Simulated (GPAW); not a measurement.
# Eigenchannels: Si chain with one atom pushed 0.3 Å aside at constant bond length

The transmission of a Si chain with one atom pushed 0.3 Å aside at constant bond length is taken apart here into eigenchannels, independent ways through the junction (PBE in GPAW). They are numbered by size at each energy, so that one number can stand for different waves at different energies. The atoms stand where they were built, without relaxation. Both spins are treated alike.

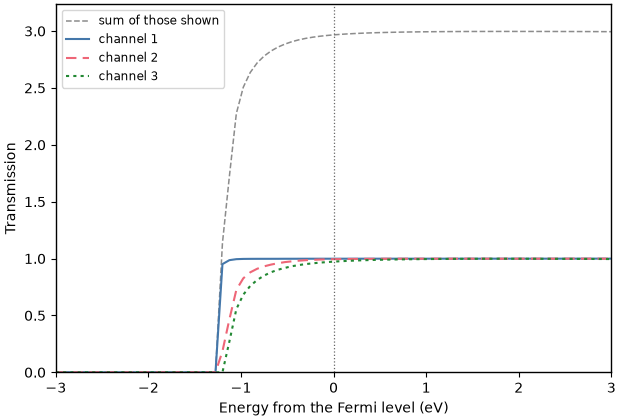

At the Fermi level channel 1, channel 2 and channel 3 pass 1.00, 0.99 and 0.97 of an electron wave for each spin. In this window channel 2 passes more than a tenth only from −1.20 eV on. The leads are straight, evenly spaced chains, which a free chain of such atoms needn't be.

Values given without a source come from calculations.

Cost of the run (GPAW, transmission, PBE, LCAO, Si, 11 atoms, k-mesh 1×1×3, basis szp(dzp), transverse mesh 1×1): 31 s of wall time on 1 thread of AMD EPYC 7R43 (Zen 3), shared host.
